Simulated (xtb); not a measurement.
**Energy and gradient calculation of C₄H₈B (charge +2)**

- system: C₄H₈B, charge +2, multiplicity 2
- method: GFN2-xTB (xtb 6.7.1)

The geometry is that of the parent species in another charge or spin state. The geometry comes from this level: GFN2-xTB.

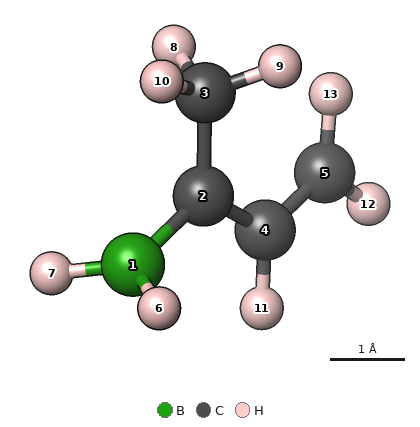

**Figure 1.** The input geometry (ball-and-stick view, seen at a tilt; atoms are numbered from 1 in the order of the input).

**Input file (coord)**
```
$coord
     -1.208366473131      0.580599454530     -3.463622322043  b
     -0.169829686820      0.200027510292     -0.819687603818  c
      2.557082905537      0.573550776085     -0.471996894148  c
     -1.774074885799     -0.493029545915      1.233140782625  c
     -0.977838783188     -1.036004553304      3.592690616355  c
     -1.936459051688      2.566021310107     -4.088705929547  h
     -1.250053831440     -1.071172356483     -4.922018458723  h
      3.437241745343     -1.256894640011     -0.073359168158  h
      2.965944049861      1.763738083897      1.161274498105  h
      3.452359554340      1.354914734095     -2.148580809177  h
     -3.772384673545     -0.616107408412      0.814245192579  h
     -2.308697303717     -1.571137197275      5.040806642917  h
      0.985076434245     -0.994506167607      4.145813453033  h
$end
```

**File detailed.inp**
```
$chrg 2
$spin 1
$end
```

Run on 1 thread of Intel Xeon (Granite Rapids), 16 GiB of memory available, shared host.

Launched with:
```bash
xtb coord -I detailed.inp --json --grad --gfn 2 > coord.out
```

**The program's output**
```
* xtb version 6.7.1
   ID    Z sym.   atoms
    1    5 b      1
    2    6 c      2-5
    3    1 h      6-13

           -------------------------------------------------
          |                Calculation Setup                |
           -------------------------------------------------

          program call               : xtb coord -I detailed.inp --json --grad --gfn 2
          coordinate file            : coord
          omp threads                :                     1

           -------------------------------------------------
          |                 G F N 2 - x T B                 |
           -------------------------------------------------

      * Hamiltonian:
        H0-scaling (s, p, d)           1.850000    2.230000    2.230000
        zeta-weighting                 0.500000
      * Dispersion:
        s8                             2.700000
        a1                             0.520000
        a2                             5.000000
        s9                             5.000000
      * Repulsion:
        kExp                           1.500000    1.000000
        rExp                           1.000000
      * Coulomb:
        alpha                          2.000000
        third order                    shell-resolved
        anisotropic                    true
        a3                             3.000000
        a5                             4.000000
        cn-shift                       1.200000
        cn-exp                         4.000000
        max-rad                        5.000000

          ...................................................
          :                      SETUP                      :
          :.................................................:
          :  # basis functions                  28          :
          :  # atomic orbitals                  28          :
          :  # shells                           18          :
          :  # electrons                        25          :
          :  max. iterations                   250          :
          :  Hamiltonian                  GFN2-xTB          :
          :  restarted?                      false          :
          :  GBSA solvation                  false          :
          :  PC potential                    false          :
          :  electronic temp.          300.0000000     K    :
          :  accuracy                    1.0000000          :
          :  -> integral cutoff          0.2500000E+02      :
          :  -> integral neglect         0.1000000E-07      :
          :  -> SCF convergence          0.1000000E-05 Eh   :
          :  -> wf. convergence          0.1000000E-03 e    :
          :  Broyden damping             0.4000000          :
          :  net charge                          2          :
          :  unpaired electrons                  1          :
          ...................................................

 iter      E             dE          RMSdq      gap      omega  full diag
   1    -12.8043147 -0.128043E+02  0.887E+00    2.88       0.0  T
   2    -12.7636225  0.406922E-01  0.600E+00    2.21       1.0  T
   3    -12.1559835  0.607639E+00  0.498E+00    0.99       1.0  T
   4    -12.7417138 -0.585730E+00  0.344E+00    2.58       1.0  T
   5    -12.8400118 -0.982980E-01  0.161E+00    2.71       1.0  T
   6    -12.8254706  0.145412E-01  0.165E+00    2.46       1.0  T
   7    -12.8385933 -0.131227E-01  0.128E+00    2.50       1.0  T
   8    -12.8476210 -0.902770E-02  0.799E-01    2.53       1.0  T
   9    -12.8564409 -0.881992E-02  0.215E-01    2.50       1.0  T
  10    -12.8563682  0.727123E-04  0.348E-01    2.50       1.0  T
  11    -12.8559775  0.390753E-03  0.350E-01    2.50       1.0  T
  12    -12.8528874  0.309009E-02  0.517E-01    2.49       1.0  T
  13    -12.8557776 -0.289027E-02  0.309E-01    2.50       1.0  T
  14    -12.8568809 -0.110330E-02  0.154E-01    2.50       1.0  T
  15    -12.8571797 -0.298764E-03  0.449E-02    2.50       1.0  T
  16    -12.8572064 -0.267478E-04  0.181E-02    2.50       1.5  T
  17    -12.8572062  0.263130E-06  0.102E-02    2.50       2.7  T
  18    -12.8572075 -0.128403E-05  0.601E-03    2.50       4.6  T
  19    -12.8572078 -0.377439E-06  0.670E-04    2.50      41.4  T
  20    -12.8572078  0.922218E-08  0.114E-03    2.50      24.4  T
  21    -12.8572079 -0.144187E-07  0.340E-04    2.50      81.6  T

   *** convergence criteria satisfied after 21 iterations ***

         #    Occupation            Energy/Eh            Energy/eV
      -------------------------------------------------------------
         1        2.0000           -1.0694239             -29.1005
       ...           ...                  ...                  ...
         7        2.0000           -0.9087160             -24.7274
         8        2.0000           -0.8880406             -24.1648
         9        2.0000           -0.8697959             -23.6684
        10        2.0000           -0.8525953             -23.2003
        11        1.8505           -0.8393337             -22.8394
        12        1.6637           -0.8383284             -22.8121
        13        1.4858           -0.8376284             -22.7930 (HOMO)
        14                         -0.7457172             -20.2920 (LUMO)
        15                         -0.6982149             -18.9994
        16                         -0.6042057             -16.4413
        17                         -0.2789248              -7.5899
        18                         -0.2416885              -6.5767
       ...                                ...                  ...
        28                          0.1457322               3.9656
      -------------------------------------------------------------
                  HL-Gap            0.0919112 Eh            2.5010 eV
             Fermi-level           -0.8146776 Eh          -22.1685 eV

 SCC (total)                   0 d,  0 h,  0 min,  0.005 sec
 SCC setup                      ...        0 min,  0.000 sec (  1.371%)
 Dispersion                     ...        0 min,  0.000 sec (  0.929%)
 classical contributions        ...        0 min,  0.000 sec (  0.282%)
 integral evaluation            ...        0 min,  0.001 sec ( 14.039%)
 iterations                     ...        0 min,  0.003 sec ( 57.289%)
 molecular gradient             ...        0 min,  0.001 sec ( 24.874%)
 printout                       ...        0 min,  0.000 sec (  1.075%)

         :::::::::::::::::::::::::::::::::::::::::::::::::::::
         ::                     SUMMARY                     ::
         :::::::::::::::::::::::::::::::::::::::::::::::::::::
         :: total energy             -12.619571989262 Eh    ::
         :: gradient norm              0.043728552536 Eh/a0 ::
         :: HOMO-LUMO gap              2.501030723800 eV    ::
         ::.................................................::
         :: SCC energy               -12.857197968828 Eh    ::
         :: -> isotropic ES            0.383614116953 Eh    ::
         :: -> anisotropic ES         -0.039361776472 Eh    ::
         :: -> anisotropic XC          0.014294483960 Eh    ::
         :: -> dispersion             -0.004630332071 Eh    ::
         :: repulsion energy           0.237625979565 Eh    ::
         :: add. restraining           0.000000000000 Eh    ::
         :: total charge               2.000000000008 e     ::
         :::::::::::::::::::::::::::::::::::::::::::::::::::::

           -------------------------------------------------
          |                Property Printout                |
           -------------------------------------------------

    * Orbital Energies and Occupations

         #    Occupation            Energy/Eh            Energy/eV
      -------------------------------------------------------------
         1        2.0000           -1.0694239             -29.1005
         2        2.0000           -1.0332102             -28.1151
         3        2.0000           -1.0027724             -27.2868
         4        2.0000           -0.9522054             -25.9108
         5        2.0000           -0.9404018             -25.5896
         6        2.0000           -0.9126209             -24.8337
         7        2.0000           -0.9087160             -24.7274
         8        2.0000           -0.8880406             -24.1648
         9        2.0000           -0.8697959             -23.6684
        10        2.0000           -0.8525953             -23.2003
        11        1.8505           -0.8393337             -22.8394
        12        1.6637           -0.8383284             -22.8121
        13        1.4858           -0.8376284             -22.7930 (HOMO)
        14                         -0.7457172             -20.2920 (LUMO)
        15                         -0.6982149             -18.9994
        16                         -0.6042057             -16.4413
        17                         -0.2789248              -7.5899
        18                         -0.2416885              -6.5767
        19                         -0.2385179              -6.4904
        20                         -0.1974560              -5.3731
        21                         -0.1851607              -5.0385
        22                         -0.1701082              -4.6289
        23                         -0.1069394              -2.9100
        24                         -0.0652446              -1.7754
       ...                                ...                  ...
        28                          0.1457322               3.9656
      -------------------------------------------------------------
                  HL-Gap            0.0919112 Eh            2.5010 eV
             Fermi-level           -0.8146776 Eh          -22.1685 eV

     #   Z          covCN         q      C6AA      α(0)
     1   5 b        2.790     0.256    17.507     6.994
     2   6 c        2.869     0.099    25.801     8.326
     3   6 c        3.757    -0.138    23.206     6.868
     4   6 c        2.890     0.025    27.447     8.589
     5   6 c        2.839     0.016    27.657     8.618
     6   1 h        0.940     0.191     1.143     1.672
     7   1 h        0.940     0.188     1.158     1.682
     8   1 h        0.924     0.236     0.932     1.510
     9   1 h        0.924     0.229     0.965     1.536
    10   1 h        0.925     0.215     1.027     1.585
    11   1 h        0.925     0.215     1.027     1.585
    12   1 h        0.926     0.248     0.883     1.470
    13   1 h        0.926     0.220     1.003     1.566

 Mol. C6AA /au·bohr⁶  :       1062.805363
 Mol. C8AA /au·bohr⁸  :      26866.249540
 Mol. α(0) /au        :         52.001256

Wiberg/Mayer (AO) data.
largest (>0.10) Wiberg bond orders for each atom

 ---------------------------------------------------------------------------
     #   Z sym  total        # sym  WBO       # sym  WBO       # sym  WBO
 ---------------------------------------------------------------------------
     1   5 b    2.841 --     2 c    1.097     7 h    0.788     6 h    0.780
     2   6 c    3.772 --     4 c    1.197     3 c    1.166     1 b    1.097
     3   6 c    3.829 --     2 c    1.166    10 h    0.854     9 h    0.831
                             8 h    0.814
     4   6 c    3.826 --     5 c    1.717     2 c    1.197    11 h    0.834
     5   6 c    3.689 --     4 c    1.717    13 h    0.864    12 h    0.844
     6   1 h    0.900 --     1 b    0.780
     7   1 h    0.903 --     1 b    0.788
     8   1 h    0.930 --     3 c    0.814
     9   1 h    0.917 --     3 c    0.831
    10   1 h    0.900 --     3 c    0.854
    11   1 h    0.866 --     4 c    0.834
    12   1 h    0.878 --     5 c    0.844
    13   1 h    0.888 --     5 c    0.864
 ---------------------------------------------------------------------------

Topologies differ in total number of bonds
Writing topology from bond orders to xtbtopo.mol

molecular dipole:
                 x           y           z       tot (Debye)
 q only:       -0.278       0.005      -0.399
   full:       -0.290      -0.025      -0.316       1.092
molecular quadrupole (traceless):
                xx          xy          yy          xz          yz          zz
 q only:       -0.752       1.979     -13.655       0.446      -7.043      14.407
  q+dip:       -0.684       1.805     -14.318       0.801      -7.384      15.003
   full:        0.053       2.189     -13.480      -0.228      -6.966      13.427

           -------------------------------------------------
          | TOTAL ENERGY              -12.619571989262 Eh   |
          | GRADIENT NORM               0.043728552536 Eh/α |
          | HOMO-LUMO GAP               2.501030723800 eV   |
           -------------------------------------------------

------------------------------------------------------------------------
------------------------------------------------------------------------
 total:
 *  cpu-time:     0 d,  0 h,  0 min,  0.010 sec
 * ratio c/w:     1.000 speedup
 SCF:
 *  cpu-time:     0 d,  0 h,  0 min,  0.005 sec
 * ratio c/w:     1.000 speedup
```

**Standard error**
```
normal termination of xtb
```

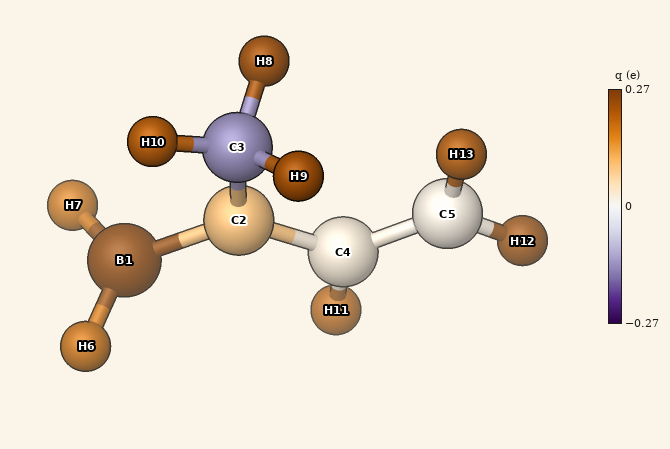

**Figure 2.** Mulliken charges, as the colour of each atom (ball-and-stick view, seen at an oblique angle; atoms are numbered from 1 in the order of the input). By element: B +0.26, C −0.14 to +0.10 and H +0.19 to +0.25 e.

**Summary**

- outcome: converged
- electrons treated: 25
- total energy: −12.619572 hartree
- dispersion energy: −0.004630 hartree
- basis functions: 28
- largest force: 1.143 eV/Å
- peak memory: 0.067 GiB
